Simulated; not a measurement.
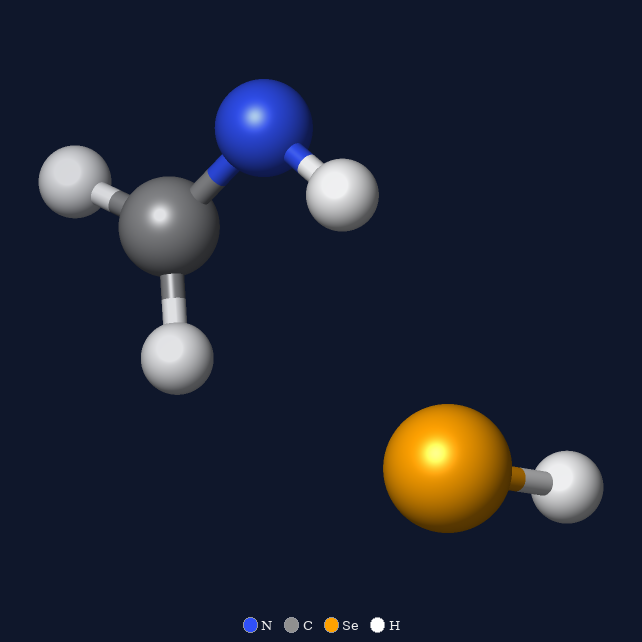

State: charge −1, singlet. The geometry was computed by an optimisation with PBE0-D4/def2-TZVPD. No frequency run is at hand to confirm it as a minimum. Level of theory: RKS PBE0-D4/def2-TZVPPD.

Q: What is the dispersion correction?

A: −9.0 kJ/mol.

Q: What is the HOMO energy (Kohn–Sham orbital)?

A: −0.64 eV.

Time and hardware: the PBE0-D4/def2-TZVPPD run behind this (7 atoms in its input) took 3.2 s of wall time on 2 threads of Arm Neoverse V1. The host was shared, and the program was a development build.
